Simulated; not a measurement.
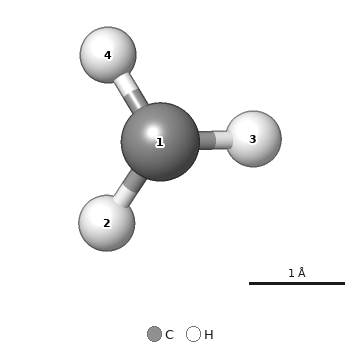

Fig. 1: The starting structure (ball-and-stick view, seen on its broad side; atoms are numbered from 1 in the order of the input). Bond lengths as drawn: C–H 1.09 Å.

# Geometry relaxation, with input and output: CH3

- system: CH3, multiplicity 2
- method: wB97X-V/def2-SVP, UKS

Figures and captions count atoms from 1; the log counts them from 0 in places.

**Log**
```
The last accepted step is kept in runs//last_step.txt (removed where the run ends without a failure and the disk answers)
Functional definition: wB97X-V
  name "wB97X-V"
  parameter omega = 0.3/bohr
  parameter cx = 0.167
  parameter cx1 = 0.603
  parameter cx2 = 1.194
  parameter css0 = 0.556
  parameter css1 = -0.257
  parameter cos0 = 1.219
  parameter cos1 = -1.850
  parameter b = 6.0
  parameter c = 0.01
  exchange = spin_sum(e_x_unif_sr(omega)*poly(b97_u_x, 1 - cx, cx1, cx2)) + cx*exact_x_sr(omega) + exact_x_lr(omega)
  correlation = spin_sum(e_c_pw_same_spin*poly(b97_u_same, css0, css1))
      + integral(e_c_pw_opposite_spin*poly(b97_u_opposite, cos0, cos1)) + vv10(b, c)
326 factors; integrals over basis functions are off by at most 3.6e-4 eV
109 factors; integrals over basis functions are off by at most 6.9e-7 eV
mean field evaluation 1: about -1081.7311 eV, gradient 1.2e1 eV
mean field evaluation 2: about -1082.2311 eV, gradient 6.1e0 eV
mean field evaluation 4: about -1082.4167 eV, gradient 1.3e-1 eV
mean field evaluation 8: about -1082.4183 eV, gradient 1.8e-3 eV
mean field -1082.41829293 eV, -39.7781385756 hartree, gradient 4.7e-5 eV, S^2 0.752104; 0 other end points of the search recorded, 0 dependent functions left out
the calculation of the forces begins
reference -1082.41829211 eV, -39.7781385454 hartree; 5, 4 occupied and 24, 25 virtual orbitals, 326 factors
relax step   1: F+E_penalty+E_count = -1082.41829293 eV  Δ(F+E_penalty+E_count) = +0.000e0 eV  max|allowed force component| = 1.325e0 eV/Å  Δτ_max = 0.0000 Å  (21 SCF iters, accepted)
these checks for a lower state are left out or cut short: starts, cluster_reference, orbital_swaps, neighbouring_geometries, increment
326 factors; integrals over basis functions are off by at most 4.6e-4 eV
109 factors; integrals over basis functions are off by at most 7.0e-7 eV
mean field evaluation 16: about -1082.6516 eV, gradient 4.9e-4 eV
mean field -1082.65160424 eV, -39.7867126081 hartree, gradient 1.6e-5 eV, S^2 0.752848; 0 other end points of the search recorded, 0 dependent functions left out
the calculation of the forces begins
reference -1082.65160338 eV, -39.7867125768 hartree; 5, 4 occupied and 24, 25 virtual orbitals, 326 factors
relax step   2: F+E_penalty+E_count = -1082.65160424 eV  Δ(F+E_penalty+E_count) = -2.333e-1 eV  max|allowed force component| = 6.574e-1 eV/Å  Δτ_max = 0.1348 Å  (25 SCF iters, accepted)
these checks for a lower state are left out or cut short: starts, cluster_reference, orbital_swaps, neighbouring_geometries, increment
326 factors; integrals over basis functions are off by at most 4.5e-4 eV
109 factors; integrals over basis functions are off by at most 6.4e-7 eV
mean field -1082.71798855 eV, -39.7891521866 hartree, gradient 1.3e-5 eV, S^2 0.753056; 0 other end points of the search recorded, 0 dependent functions left out
the calculation of the forces begins
reference -1082.71798771 eV, -39.7891521557 hartree; 5, 4 occupied and 24, 25 virtual orbitals, 326 factors
relax step   3: F+E_penalty+E_count = -1082.71798855 eV  Δ(F+E_penalty+E_count) = -6.638e-2 eV  max|allowed force component| = 7.689e-2 eV/Å  Δτ_max = 0.1347 Å  (25 SCF iters, accepted)
these checks for a lower state are left out or cut short: starts, cluster_reference, orbital_swaps, neighbouring_geometries, increment
326 factors; integrals over basis functions are off by at most 4.6e-4 eV
109 factors; integrals over basis functions are off by at most 6.4e-7 eV
mean field evaluation 32: about -1082.7183 eV, gradient 1.5e-5 eV
mean field -1082.71831099 eV, -39.7891640360 hartree, gradient 1.5e-5 eV, S^2 0.753083; 0 other end points of the search recorded, 0 dependent functions left out
the calculation of the forces begins
reference -1082.71831015 eV, -39.7891640051 hartree; 5, 4 occupied and 24, 25 virtual orbitals, 326 factors
relax step   4: F+E_penalty+E_count = -1082.71831099 eV  Δ(F+E_penalty+E_count) = -3.224e-4 eV  max|allowed force component| = 1.232e-2 eV/Å  Δτ_max = 0.0065 Å  (21 SCF iters, accepted)
these checks for a lower state are left out or cut short: starts, cluster_reference, orbital_swaps, neighbouring_geometries, increment
326 factors; integrals over basis functions are off by at most 4.6e-4 eV
109 factors; integrals over basis functions are off by at most 6.4e-7 eV
mean field -1082.71831786 eV, -39.7891642884 hartree, gradient 2.0e-5 eV, S^2 0.753079; 0 other end points of the search recorded, 0 dependent functions left out
the calculation of the forces begins
reference -1082.71831702 eV, -39.7891642576 hartree; 5, 4 occupied and 24, 25 virtual orbitals, 326 factors
relax step   5: F+E_penalty+E_count = -1082.71831786 eV  Δ(F+E_penalty+E_count) = -6.869e-6 eV  max|allowed force component| = 2.112e-4 eV/Å  Δτ_max = 0.0004 Å  (17 SCF iters, accepted)
```

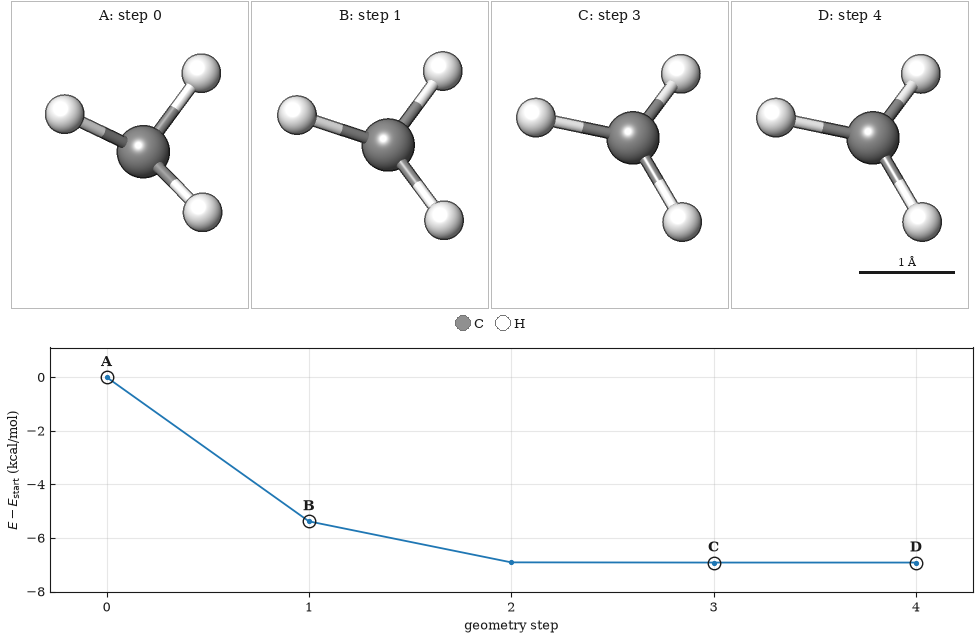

Fig. 2: Frames of the relaxation (ball-and-stick view, seen at an oblique angle) above the curves, on which the letters mark them (the first geometry is step 0 here and step 1 in the log).

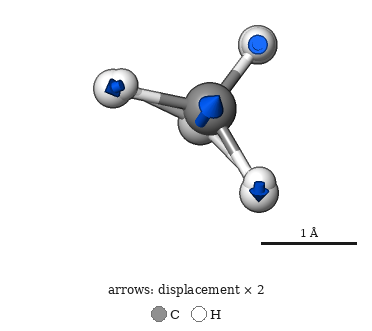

Fig. 3: Start (faint) and end (solid) with the displacements as blue arrows, magnified 2 times (ball-and-stick view, seen at an oblique angle). The two geometries are laid on each other by the best rigid fit. After 4 geometry steps the energy has fallen by 6.92 kcal/mol. Largest force component: 1.3 eV/Å at the start, 0.00021 eV/Å at the end. C1 moves most after the best rigid fit: 0.28 Å. Largest moves by element: C 0.28 Å, H 0.11 Å. Among the angles that change: H2–C1–H4 108.7° → 120.0°, H2–C1–H3 109.5° → 120.0°. (Atoms are counted from 1 in the order of the input.)

```
326 factors; integrals over basis functions are off by at most 4.6e-4 eV
109 factors; integrals over basis functions are off by at most 6.4e-7 eV
mean field -1082.71831786 eV, -39.7891642884 hartree, gradient 2.0e-5 eV, S^2 0.753079; 1 other end points of the search recorded, 0 dependent functions left out
the calculation of the forces begins
reference -1082.71831702 eV, -39.7891642576 hartree; 5, 4 occupied and 24, 25 virtual orbitals, 326 factors
Total energy: -1082.71831702 eV, -39.7891642576 hartree
Atom 0 at     0.473756     2.029306     0.357881 Å, force     0.000101     0.000211    -0.000208 eV/Å
Atom 1 at    -0.597388     1.961987     0.559536 Å, force    -0.000030    -0.000071     0.000069 eV/Å
Atom 2 at     0.836755     2.651025    -0.463249 Å, force    -0.000034    -0.000073     0.000073 eV/Å
Atom 3 at     1.181917     1.474972     0.977372 Å, force    -0.000037    -0.000067     0.000066 eV/Å
Dipole moment:     0.000002     0.000008     0.000005 e Å
```

**Trajectory as extended XYZ (Å, eV, eV/Å), 5 frames, from step=1 to step=5**
```
4
Properties=species:S:1:pos:R:3:forces:R:3 step=1 energy=-1082.41829
C     0.4563    1.8159    0.1834    0.0592   1.3250   1.2933
H    -0.5270    2.0361    0.6072   -0.5549  -0.5045  -0.3266
H     0.8219    2.6865   -0.3585    0.1772  -0.0765  -0.8457
H     1.1439    1.5788    0.9995    0.3185  -0.7440  -0.1210
4
Properties=species:S:1:pos:R:3:forces:R:3 step=2 energy=-1082.65160
C     0.4643    1.9191    0.2697    0.0462   0.6574   0.5700
H    -0.6016    1.9984    0.5901    0.6417  -0.1864  -0.3063
H     0.8422    2.6917   -0.4391   -0.2309  -0.5853   0.3005
H     1.1901    1.5080    1.0108   -0.4571   0.1143  -0.5643
4
Properties=species:S:1:pos:R:3:forces:R:3 step=3 energy=-1082.71799
C     0.4733    2.0240    0.3537    0.0014   0.0130   0.0093
H    -0.5951    1.9639    0.5605   -0.0769  -0.0091   0.0113
H     0.8362    2.6515   -0.4602    0.0254   0.0400  -0.0617
H     1.1807    1.4778    0.9775    0.0501  -0.0439   0.0411
4
Properties=species:S:1:pos:R:3:forces:R:3 step=4 energy=-1082.71831
C     0.4737    2.0291    0.3577    0.0003   0.0011   0.0000
H    -0.5977    1.9620    0.5597    0.0123   0.0005  -0.0024
H     0.8369    2.6513   -0.4634   -0.0043  -0.0076   0.0096
H     1.1822    1.4749    0.9776   -0.0083   0.0061  -0.0072
4
Properties=species:S:1:pos:R:3:forces:R:3 step=5 energy=-1082.71832
C     0.4738    2.0293    0.3579    0.0001   0.0002  -0.0002
H    -0.5974    1.9620    0.5595    0.0000  -0.0001   0.0001
H     0.8368    2.6510   -0.4632    0.0000  -0.0001   0.0001
H     1.1819    1.4750    0.9774    0.0000  -0.0001   0.0001
```

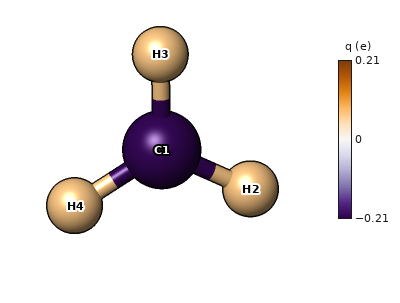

Fig. 4: Mulliken charges, as the colour of each atom (ball-and-stick view, seen at a tilt; atoms are numbered from 1 in the order of the input). By element: C −0.20 and H +0.07 e.

The run was set up as follows.

**The input**
```yaml
crystal:
  periodic: [false, false, false]
  atoms:
    - symbol: C
      position_ang: [0.456290, 1.815870, 0.183390]
    - symbol: H
      position_ang: [-0.527030, 2.036110, 0.607180]
    - symbol: H
      position_ang: [0.821920, 2.686500, -0.358540]
    - symbol: H
      position_ang: [1.143860, 1.578810, 0.999510]
basis:
  gaussian: {orbitals: def2-SVP}
magnetization: {spin_polarized: true, initial_magnetization: 1}
hamiltonian: {xc: {name: wB97X-V}}
relax: {}
```

Command:
```bash
dft run job.yaml --threads 1 --pin off --max-ram 3480MiB --events-out events.jsonl --progress --plain --runs-dir runs
```

**Key numbers**

```csv
quantity,value
outcome,converged
total energy,−39.789164 hartree
basis functions,29
largest force,0.000 eV/Å
⟨S²⟩,0.753
SCF solution under orbital rotations,stable
dipole moment,0.00 D
hardware,"1 thread of AMD EPYC (Zen 4), 64 GiB of memory available, shared host"
wall time,6 s
peak memory,0.13 GiB
```
